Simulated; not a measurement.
**SiH₂Cl₂F₂: geometry relaxation**

- system: SiH₂Cl₂F₂
- method: RKS revPBE/6-31G*

The input holds or restrains some coordinates. It belongs to a series of runs on one base structure; here: pulled along the bonds that form and break, towards end B. Figures and captions count atoms from 1; the log counts them from 0 in places.

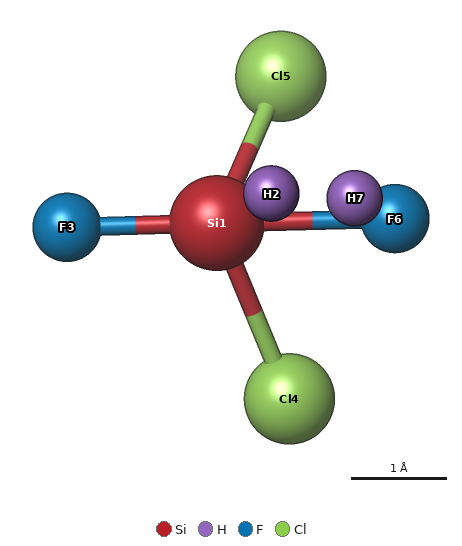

The starting structure (ball-and-stick view, seen at a tilt; atoms are numbered from 1 in the order of the input).

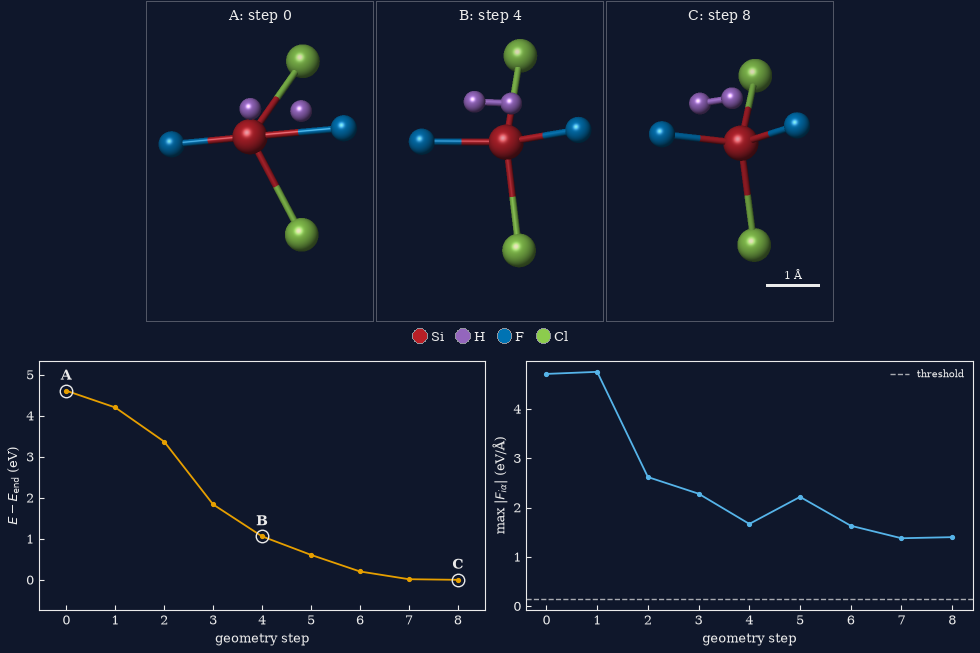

Frames of the restrained relaxation (ball-and-stick view, seen at a tilt) above the curves, on which the letters mark them (the first geometry is step 0 here and step 1 in the log).

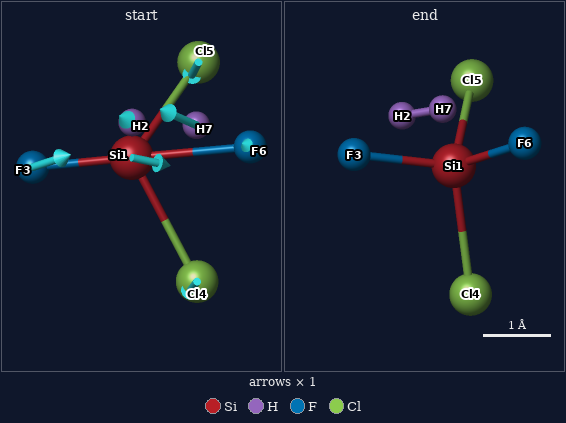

Before (left) and after (right) the restrained relaxation, at one scale (ball-and-stick view, seen at a tilt). The teal arrows give the displacements, at true length. After 8 geometry steps the energy has fallen by 4.607 eV. Largest force component: 4.7 eV/Å at the start, 1.4 eV/Å at the end. The atom that moves furthest after the best rigid fit is H7 (0.99 Å). By element the largest moves are H 0.99 Å, F 0.88 Å, Cl 0.82 Å, Si 0.72 Å. Distances before and after: Si1–F6 1.890 → 1.597 Å, H2–H7 0.981 → 0.709 Å, Si1–Cl4 2.128 → 2.044 Å, Si1–F3 1.590 → 1.606 Å. New bonds form: H2–H7 (0.98 → 0.71 Å). Among the angles that change: F3–Si1–F6 178.9° → 112.4°, Cl4–Si1–F6 70.0° → 108.3°, Cl4–Si1–Cl5 109.5° → 112.1°. (Atoms are counted from 1 in the order of the input.)

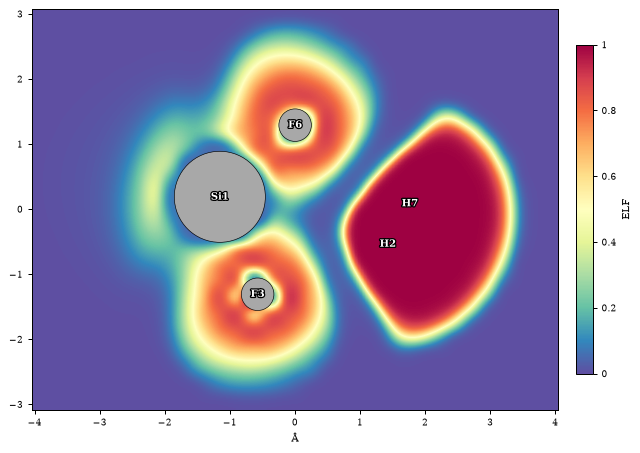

Electron localisation function on the plane of atoms F3, Si1 and F6. Grey discs, where drawn, cover atomic cores. The section cuts through Si, H and F sites. Si–F (1.60 Å): the ELF peaks at about 0.80 between the atoms. H–H (0.71 Å): the ELF peaks at about 1 between the atoms (a covalent bond by its length).

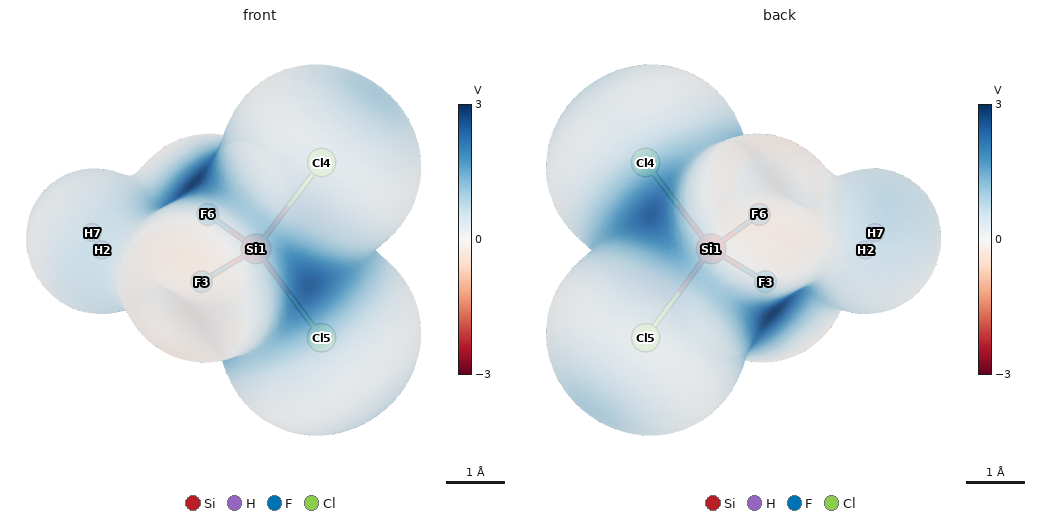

The electrostatic potential painted on the density surface at 0.004 e/bohr³, seen at a tilt and from behind; red is negative and blue positive. A positive charge is drawn to the negative regions and a negative charge to the positive ones.

The input that produced these results follows, with the program's output.

Input file
```yaml
crystal:
  periodic: [false, false, false]
  atoms:
    - { symbol: Si, position_ang: [0.0, 0.0, 0.0] }
    - { symbol: H, position_ang: [0.0, 0.0, 1.81] }
    - { symbol: F, position_ang: [1.4994, 0.0, -0.5295] }
    - { symbol: Cl, position_ang: [-1.0032, 1.7381, -0.7093] }
    - { symbol: Cl, position_ang: [-1.0032, -1.7381, -0.7093] }
    - { symbol: F, position_ang: [-1.7936, 0.0, 0.596] }
    - { symbol: H, position_ang: [-0.9735, 0.0, 1.693] }
basis:
  gaussian: { orbitals: "6-31G*" }
hamiltonian:
  xc: revpbe
relax:
  f_tol: 0.15
  max_steps: 25
  restrain:
    - { distance: [0, 5], at: 1.59, k: 30.0 }
    - { distance: [6, 1], at: 0.66, k: 30.0 }
    - { distance: [0, 1], at: 2.66, k: 30.0 }
    - { distance: [6, 5], at: 2.12, k: 30.0 }
output:
  orbitals: {}
```

Launch command:
```bash
dft run input.yaml --threads 2 --pin off --max-ram 3072MiB --backend cpu --events-out ev --progress --plain --runs-dir out
```

The program's output
```
The last accepted step is kept in [file] (removed where the run ends without a failure and the disk answers)
Engine: dft, aarch64-unknown-linux-gnu
Functional definition: revPBE
  parameter kappa = 1.245
  parameter beta = 0.06672455060314922
  exchange = pbe_x(kappa = kappa, mu = beta*pi^2/3)
  correlation = pbe_c(beta = beta)
1004 factors; their error is unknown
mean field evaluation 1: about -38376.1784 eV, gradient 4.5e1 eV
mean field evaluation 2: about -38315.8044 eV, gradient 1.7e2 eV
mean field evaluation 4: about -38379.6914 eV, gradient 9.4e0 eV
mean field evaluation 8: about -38379.8374 eV, gradient 7.7e-2 eV
mean field evaluation 16: about -38379.7770 eV, gradient 6.8e-5 eV
mean field -38379.77695020 eV, -1410.4307881728 hartree, gradient 6.8e-5 eV, S^2 0.000000; 0 other end points of the search recorded, 0 dependent functions left out
the calculation of the forces begins
reference -38379.77698926 eV, -1410.4307896083 hartree; 34, 34 occupied and 57, 57 virtual orbitals, 1004 factors
relax step   1: F+E_penalty+E_count = -38379.77695020 eV  Δ(F+E_penalty+E_count) = +0.000e0 eV  max|allowed force component| = 4.709e0 eV/Å  E_restraint = 22.17375097 eV  max|allowed force component, restraints' pulls added| = 2.364e1 eV/Å  Δτ_max = 0.0000 Å  (28 SCF iters, accepted)
  distance Si 0 - F 5 = 1.8900 Å
  distance H 6 - H 1 = 0.9805 Å
  distance Si 0 - H 1 = 1.8100 Å
  distance H 6 - F 5 = 1.3697 Å
these checks for a lower state are left out or cut short: starts, cluster_reference, orbital_swaps, neighbouring_geometries, increment
1004 factors; their error is unknown
mean field -38380.18445265 eV, -1410.4457636116 hartree, gradient 1.1e-5 eV, S^2 0.000000; 0 other end points of the search recorded, 0 dependent functions left out
the calculation of the forces begins
reference -38380.18449147 eV, -1410.4457650383 hartree; 34, 34 occupied and 57, 57 virtual orbitals, 1004 factors
relax step   2: F+E_penalty+E_count = -38380.18445265 eV  Δ(F+E_penalty+E_count) = -4.075e-1 eV  max|allowed force component| = 4.751e0 eV/Å  E_restraint = 8.74683932 eV  max|allowed force component, restraints' pulls added| = 1.419e1 eV/Å  Δτ_max = 0.1949 Å  (36 SCF iters, accepted)
  distance Si 0 - F 5 = 1.8389 Å
  distance H 6 - H 1 = 0.8177 Å
  distance Si 0 - H 1 = 2.1550 Å
  distance H 6 - F 5 = 1.6288 Å
these checks for a lower state are left out or cut short: starts, cluster_reference, orbital_swaps, neighbouring_geometries, increment
1004 factors; their error is unknown
mean field evaluation 32: about -38381.0174 eV, gradient 4.4e-4 eV
mean field -38381.01738692 eV, -1410.4763733815 hartree, gradient 1.5e-5 eV, S^2 0.000000; 0 other end points of the search recorded, 0 dependent functions left out
the calculation of the forces begins
reference -38381.01742569 eV, -1410.4763748061 hartree; 34, 34 occupied and 57, 57 virtual orbitals, 1004 factors
relax step   3: F+E_penalty+E_count = -38381.01738692 eV  Δ(F+E_penalty+E_count) = -8.329e-1 eV  max|allowed force component| = 2.617e0 eV/Å  E_restraint = 1.61973569 eV  max|allowed force component, restraints' pulls added| = 7.103e0 eV/Å  Δτ_max = 0.1948 Å  (35 SCF iters, accepted)
  distance Si 0 - F 5 = 1.7367 Å
  distance H 6 - H 1 = 0.6958 Å
  distance Si 0 - H 1 = 2.4464 Å
  distance H 6 - F 5 = 1.9212 Å
these checks for a lower state are left out or cut short: starts, cluster_reference, orbital_swaps, neighbouring_geometries, increment
1004 factors; their error is unknown
mean field -38382.54774840 eV, -1410.5326131286 hartree, gradient 1.2e-5 eV, S^2 0.000000; 0 other end points of the search recorded, 0 dependent functions left out
the calculation of the forces begins
reference -38382.54778773 eV, -1410.5326145737 hartree; 34, 34 occupied and 57, 57 virtual orbitals, 1004 factors
relax step   4: F+E_penalty+E_count = -38382.54774840 eV  Δ(F+E_penalty+E_count) = -1.530e0 eV  max|allowed force component| = 2.280e0 eV/Å  E_restraint = 0.05562840 eV  max|allowed force component, restraints' pulls added| = 1.865e0 eV/Å  Δτ_max = 0.1950 Å  (36 SCF iters, accepted)
  distance Si 0 - F 5 = 1.6301 Å
  distance H 6 - H 1 = 0.6961 Å
  distance Si 0 - H 1 = 2.6621 Å
  distance H 6 - F 5 = 2.0919 Å
these checks for a lower state are left out or cut short: starts, cluster_reference, orbital_swaps, neighbouring_geometries, increment
1004 factors; their error is unknown
mean field -38383.32528319 eV, -1410.5611870050 hartree, gradient 1.1e-5 eV, S^2 0.000000; 0 other end points of the search recorded, 0 dependent functions left out
the calculation of the forces begins
reference -38383.32532204 eV, -1410.5611884327 hartree; 34, 34 occupied and 57, 57 virtual orbitals, 1004 factors
relax step   5: F+E_penalty+E_count = -38383.32528319 eV  Δ(F+E_penalty+E_count) = -7.775e-1 eV  max|allowed force component| = 1.667e0 eV/Å  E_restraint = 0.05536651 eV  max|allowed force component, restraints' pulls added| = 1.104e0 eV/Å  Δτ_max = 0.1948 Å  (34 SCF iters, accepted)
  distance Si 0 - F 5 = 1.6147 Å
  distance H 6 - H 1 = 0.7090 Å
  distance Si 0 - H 1 = 2.6860 Å
  distance H 6 - F 5 = 2.1223 Å
these checks for a lower state are left out or cut short: starts, cluster_reference, orbital_swaps, neighbouring_geometries, increment
1004 factors; their error is unknown
mean field -38383.77650950 eV, -1410.5777692661 hartree, gradient 1.1e-5 eV, S^2 0.000000; 0 other end points of the search recorded, 0 dependent functions left out
the calculation of the forces begins
reference -38383.77654865 eV, -1410.5777707046 hartree; 34, 34 occupied and 57, 57 virtual orbitals, 1004 factors
relax step   6: F+E_penalty+E_count = -38383.77650950 eV  Δ(F+E_penalty+E_count) = -4.512e-1 eV  max|allowed force component| = 2.216e0 eV/Å  E_restraint = 0.06706111 eV  max|allowed force component, restraints' pulls added| = 1.250e0 eV/Å  Δτ_max = 0.1913 Å  (35 SCF iters, accepted)
  distance Si 0 - F 5 = 1.6054 Å
  distance H 6 - H 1 = 0.7169 Å
  distance Si 0 - H 1 = 2.6845 Å
  distance H 6 - F 5 = 2.1399 Å
these checks for a lower state are left out or cut short: starts, cluster_reference, orbital_swaps, neighbouring_geometries, increment
1004 factors; their error is unknown
mean field evaluation 64: about -38384.2385 eV, gradient 3.9e-1 eV
mean field -38384.18075675 eV, -1410.5926250785 hartree, gradient 1.1e-5 eV, S^2 0.000000; 0 other end points of the search recorded, 0 dependent functions left out
the calculation of the forces begins
reference -38384.18079629 eV, -1410.5926265316 hartree; 34, 34 occupied and 57, 57 virtual orbitals, 1004 factors
relax step   7: F+E_penalty+E_count = -38384.18075675 eV  Δ(F+E_penalty+E_count) = -4.042e-1 eV  max|allowed force component| = 1.630e0 eV/Å  E_restraint = 0.07933321 eV  max|allowed force component, restraints' pulls added| = 1.353e0 eV/Å  Δτ_max = 0.1948 Å  (34 SCF iters, accepted)
  distance Si 0 - F 5 = 1.6048 Å
  distance H 6 - H 1 = 0.7264 Å
  distance Si 0 - H 1 = 2.6812 Å
  distance H 6 - F 5 = 2.1344 Å
these checks for a lower state are left out or cut short: starts, cluster_reference, orbital_swaps, neighbouring_geometries, increment
1004 factors; their error is unknown
mean field -38384.36929214 eV, -1410.5995536262 hartree, gradient 1.1e-5 eV, S^2 0.000000; 0 other end points of the search recorded, 0 dependent functions left out
the calculation of the forces begins
reference -38384.36933199 eV, -1410.5995550907 hartree; 34, 34 occupied and 57, 57 virtual orbitals, 1004 factors
relax step   8: F+E_penalty+E_count = -38384.36929214 eV  Δ(F+E_penalty+E_count) = -1.885e-1 eV  max|allowed force component| = 1.377e0 eV/Å  E_restraint = 0.05007032 eV  max|allowed force component, restraints' pulls added| = 3.267e-1 eV/Å  Δτ_max = 0.1717 Å  (34 SCF iters, accepted)
  distance Si 0 - F 5 = 1.6007 Å
  distance H 6 - H 1 = 0.7107 Å
  distance Si 0 - H 1 = 2.6824 Å
  distance H 6 - F 5 = 2.1322 Å
these checks for a lower state are left out or cut short: starts, cluster_reference, orbital_swaps, neighbouring_geometries, increment
1004 factors; their error is unknown
mean field -38384.38440746 eV, -1410.6001091041 hartree, gradient 1.0e-5 eV, S^2 0.000000; 0 other end points of the search recorded, 0 dependent functions left out
the calculation of the forces begins
reference -38384.38444739 eV, -1410.6001105715 hartree; 34, 34 occupied and 57, 57 virtual orbitals, 1004 factors
relax step   9: F+E_penalty+E_count = -38384.38440746 eV  Δ(F+E_penalty+E_count) = -1.512e-2 eV  max|allowed force component| = 1.399e0 eV/Å  E_restraint = 0.04539121 eV  max|allowed force component, restraints' pulls added| = 8.568e-2 eV/Å  Δτ_max = 0.0614 Å  (27 SCF iters, accepted)
  distance Si 0 - F 5 = 1.5974 Å
  distance H 6 - H 1 = 0.7086 Å
  distance Si 0 - H 1 = 2.6797 Å
  distance H 6 - F 5 = 2.1347 Å
1004 factors; their error is unknown
mean field evaluation 96: about -38384.4461 eV, gradient 1.3e-1 eV
mean field -38384.38440746 eV, -1410.6001091041 hartree, gradient 1.0e-5 eV, S^2 0.000000; 1 other end points of the search recorded, 0 dependent functions left out
the calculation of the forces begins
reference -38384.38444739 eV, -1410.6001105715 hartree; 34, 34 occupied and 57, 57 virtual orbitals, 1004 factors
Total energy: -38384.38444739 eV, -1410.6001105715 hartree
Atom 0 at    -0.566112     0.000003    -0.408854 Å, force     0.001387    -0.000108    -0.644528 eV/Å
Atom 1 at     0.132039     0.000084     2.178337 Å, force     1.398814     0.000261    -0.061758 eV/Å
Atom 2 at     0.925005     0.000001     0.188971 Å, force     0.073858    -0.000014    -0.046135 eV/Å
Atom 3 at    -0.795427     1.695910    -1.526989 Å, force    -0.007895     0.024481    -0.038731 eV/Å
Atom 4 at    -0.795482    -1.695901    -1.526982 Å, force    -0.007786    -0.024497    -0.038835 eV/Å
Atom 5 at    -1.680241    -0.000032     0.735845 Å, force    -0.453008     0.000122    -0.220164 eV/Å
Atom 6 at    -0.493883    -0.000065     2.510573 Å, force    -1.005370    -0.000245     1.050151 eV/Å
Dipole moment:    -0.012716     0.000017    -0.013842 e Å
```

Trajectory as extended XYZ (Å, eV, eV/Å), 9 frames, from step=1 to step=9
```
7
Properties=species:S:1:pos:R:3:forces:R:3 step=1 energy=-38379.77695
Si    0.0000    0.0000    0.0000   -4.7090   0.0000  -0.5111
H     0.0000    0.0000    1.8100    0.4575   0.0000  -0.7103
F     1.4994    0.0000   -0.5295    0.8525   0.0000   0.3400
Cl   -1.0032    1.7381   -0.7093    2.2618   1.2888  -1.1534
Cl   -1.0032   -1.7381   -0.7093    2.2618  -1.2888  -1.1534
F    -1.7936    0.0000    0.5960   -0.7210   0.0000   4.4695
H    -0.9735    0.0000    1.6930   -0.4037   0.0000  -1.2813
7
Properties=species:S:1:pos:R:3:forces:R:3 step=2 energy=-38380.18445
Si   -0.0982    0.0000   -0.1541   -4.7509   0.0000  -0.4333
H    -0.0425    0.0000    2.0002    0.0971   0.0000  -0.0088
F     1.4799    0.0000   -0.5261   -0.3614   0.0000   0.8705
Cl   -0.9805    1.7733   -0.7375    2.0448   1.8804  -1.5157
Cl   -0.9805   -1.7733   -0.7375    2.0448  -1.8804  -1.5157
F    -1.8160    0.0000    0.5023    0.1895   0.0000   2.6574
H    -0.8362    0.0000    1.8035    0.7360   0.0000  -0.0544
7
Properties=species:S:1:pos:R:3:forces:R:3 step=3 energy=-38381.01739
Si   -0.2339    0.0000   -0.2938   -2.0680   0.0000  -0.1174
H    -0.0422    0.0000    2.1450    2.6174   0.0000   1.0140
F     1.4328    0.0000   -0.4940   -1.9679   0.0000   0.9243
Cl   -0.9450    1.8209   -0.7733    1.5752   2.5373  -1.8001
Cl   -0.9450   -1.8209   -0.7733    1.5752  -2.5373  -1.8001
F    -1.8305    0.0000    0.3897    0.3141   0.0000   2.2839
H    -0.7103    0.0000    1.9506   -2.0461   0.0000  -0.5046
7
Properties=species:S:1:pos:R:3:forces:R:3 step=4 energy=-38382.54775
Si   -0.3914    0.0000   -0.3653   -0.0313   0.0000  -0.9112
H     0.0276    0.0000    2.2635    2.2799   0.0000   0.7451
F     1.2848    0.0000   -0.4370   -1.8645   0.0000   0.7920
Cl   -0.8523    1.9494   -0.8870    0.9075   0.4801  -0.9685
Cl   -0.8523   -1.9494   -0.8870    0.9075  -0.4801  -0.9685
F    -1.8441    0.0000    0.3744   -0.2363   0.0000   1.6789
H    -0.6464    0.0000    2.0894   -1.9627   0.0000  -0.3678
7
Properties=species:S:1:pos:R:3:forces:R:3 step=5 energy=-38383.32528
Si   -0.4946    0.0000   -0.3446   -0.6377   0.0000  -1.5821
H     0.0955    0.0000    2.2757    1.6670   0.0000   0.4021
F     1.1186    0.0000   -0.3355    0.1007   0.0000   1.0690
Cl   -0.7520    1.9492   -1.0494    0.0930  -0.3157  -0.4325
Cl   -0.7520   -1.9492   -1.0494    0.0930   0.3157  -0.4325
F    -1.8832    0.0000    0.4795    0.0640   0.0000   0.9877
H    -0.6063    0.0000    2.1747   -1.3800   0.0000  -0.0117
7
Properties=species:S:1:pos:R:3:forces:R:3 step=6 energy=-38383.77651
Si   -0.5419    0.0000   -0.3234   -0.5057   0.0000  -2.2155
H     0.1527    0.0000    2.2697    1.2710   0.0000   0.2534
F     1.0511    0.0000   -0.1571    0.2876   0.0000   1.1418
Cl   -0.7463    1.8796   -1.2275   -0.0782  -0.5906  -0.0921
Cl   -0.7463   -1.8796   -1.2275   -0.0782   0.5906  -0.0921
F    -1.8795    0.0000    0.5645    0.1099   0.0000   0.7752
H    -0.5640    0.0000    2.2523   -1.0063   0.0000   0.2294
7
Properties=species:S:1:pos:R:3:forces:R:3 step=7 energy=-38384.18076
Si   -0.5746    0.0000   -0.3474    0.2435   0.0000  -1.6302
H     0.1861    0.0000    2.2235    0.7972   0.0000   0.2527
F     0.9993    0.0000    0.0306   -0.4582   0.0000   0.5981
Cl   -0.7584    1.8032   -1.3671   -0.0860  -0.5130   0.0189
Cl   -0.7584   -1.8032   -1.3671   -0.0860   0.5130   0.0189
F    -1.8362    0.0000    0.6444    0.1128   0.0000   0.3048
H    -0.5319    0.0000    2.3339   -0.5231   0.0000   0.4368
7
Properties=species:S:1:pos:R:3:forces:R:3 step=8 energy=-38384.36929
Si   -0.5629    0.0000   -0.3747   -0.1272   0.0000  -1.1914
H     0.1612    0.0000    2.2081    1.3767   0.0000   0.0565
F     0.9537    0.0000    0.1567   -0.0898   0.0000   0.1969
Cl   -0.7916    1.7035   -1.5029    0.0116  -0.1019   0.0702
Cl   -0.7916   -1.7035   -1.5029    0.0116   0.1019   0.0702
F    -1.7372    0.0000    0.7130   -0.1446   0.0000  -0.0283
H    -0.5057    0.0000    2.4536   -1.0383   0.0000   0.8259
7
Properties=species:S:1:pos:R:3:forces:R:3 step=9 energy=-38384.38441
Si   -0.5661    0.0000   -0.4089    0.0014  -0.0001  -0.6445
H     0.1320    0.0001    2.1783    1.3988   0.0003  -0.0618
F     0.9250    0.0000    0.1890    0.0739   0.0000  -0.0461
Cl   -0.7954    1.6959   -1.5270   -0.0079   0.0245  -0.0387
Cl   -0.7955   -1.6959   -1.5270   -0.0078  -0.0245  -0.0388
F    -1.6802    0.0000    0.7358   -0.4530   0.0001  -0.2202
H    -0.4939   -0.0001    2.5106   -1.0054  -0.0002   1.0502
```

Key numbers

```json
{"quantity": "outcome", "value": "converged under the restraints of the input"}
{"quantity": "total energy", "value": "−38384.3844 eV"}
{"quantity": "mean-field energy", "value": "−38384.3844 eV"}
{"quantity": "largest force (length of the vector) at the end, held atoms and coordinates included", "value": "1.454 eV/Å"}
{"quantity": "hardware", "value": "2 threads of Arm Neoverse V2, 24 GiB of memory available, shared host"}
{"quantity": "wall time", "value": "15 s (CPU time 28 s)"}
{"quantity": "peak memory", "value": "0.13 GiB"}
```
